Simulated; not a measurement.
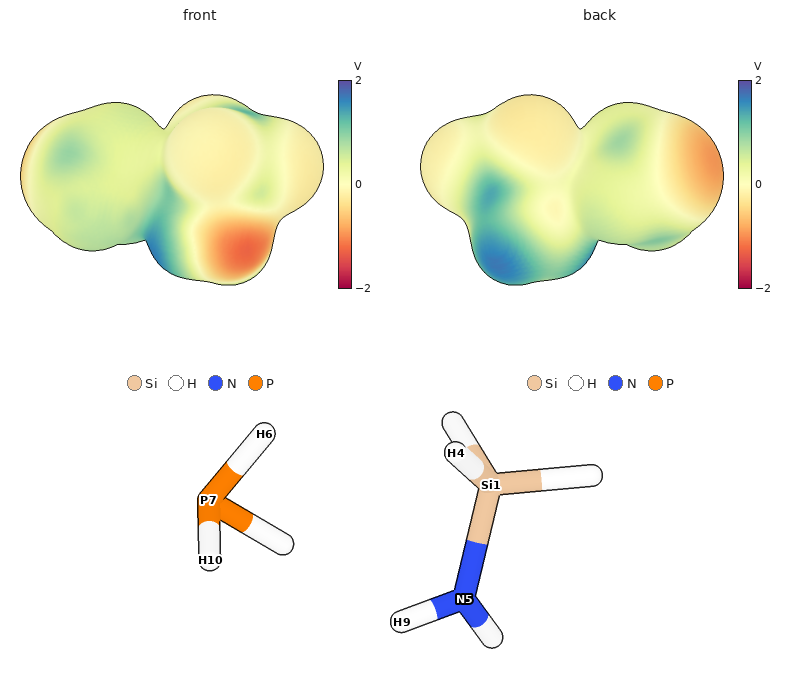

H5NSi···PH3. The molecular electrostatic potential painted on the density surface at 0.002 e/bohr³, seen from the front and from behind; red is negative and blue positive. The bare structure is drawn below in the same view.

All numbers below come from RKS BHLYP-D4/def2-SVP.

```yaml
atoms:
  - { symbol: Si, position_ang: [0.8203, -0.5958, 1.1735] }
  - { symbol: H, position_ang: [1.5032, -1.1661, -0.0206] }
  - { symbol: H, position_ang: [1.2388, -1.4055, 2.3417] }
  - { symbol: H, position_ang: [1.2916, 0.8007, 1.3188] }
  - { symbol: N, position_ang: [-0.9007, -0.5768, 1.1147] }
  - { symbol: H, position_ang: [0.8999, 1.2156, -1.7062] }
  - { symbol: P, position_ang: [-0.2710, 1.0870, -2.4935] }
  - { symbol: H, position_ang: [-1.4358, -1.4237, 1.2065] }
  - { symbol: H, position_ang: [-1.3895, 0.1087, 0.5649] }
  - { symbol: H, position_ang: [-1.0194, 2.0045, -1.7117] }
  - { symbol: H, position_ang: [-0.7374, -0.0487, -1.7879] }
```

### Describe the electrostatic potential map.

The most negative region (about −1.2 V) lies over N5, the most positive (about +1.7 V) over H8 and H9. N5 is a likely acceptor of a hydrogen bond.

The BHLYP-D4/def2-SVP relaxation behind this (11 atoms in its input) needed 38 s of wall time on 2 threads of Intel Xeon Platinum 8488C (Sapphire Rapids), with a peak memory of 0.2 GiB. Command: `dft run input.yaml --threads 2 --pin off --max-ram 3072MiB --backend cpu --events-out ev --progress --plain --runs-dir out`. The host was shared, so the time is rough. The program was a development build.
